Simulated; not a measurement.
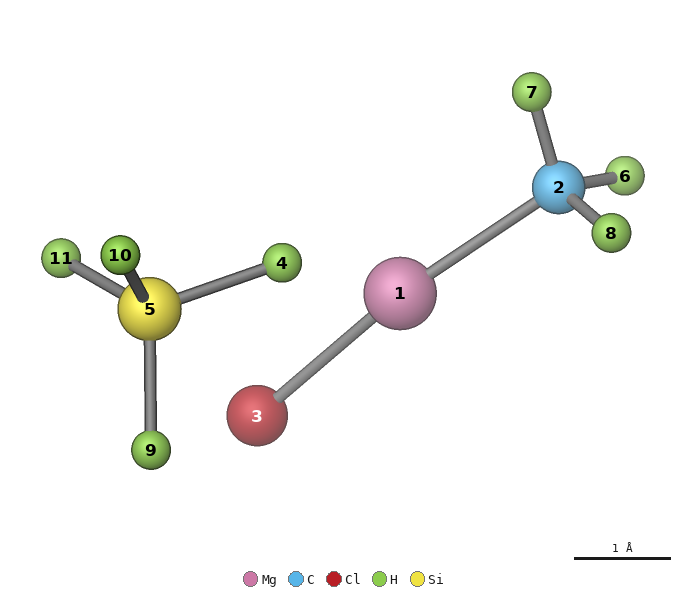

Orthographic view. Distant atoms are faded towards the background colour. The computed structure is the end point of a PBE0-D4/def2-TZVP optimisation.

Write the connection table.

Mg1: C2, Cl3
C2: Mg1, H6, H7, H8
Cl3: Mg1
H4: Si5
Si5: H4, H9, H10, H11
H6: C2
H7: C2
H8: C2
H9: Si5
H10: Si5
H11: Si5

Run time: the PBE0-D4/def2-TZVP run behind this (11 atoms in its input) needed 3.6 min (wall time) on 4 threads of Intel Xeon at 2.5 GHz. The host was shared, and the program was a development build.
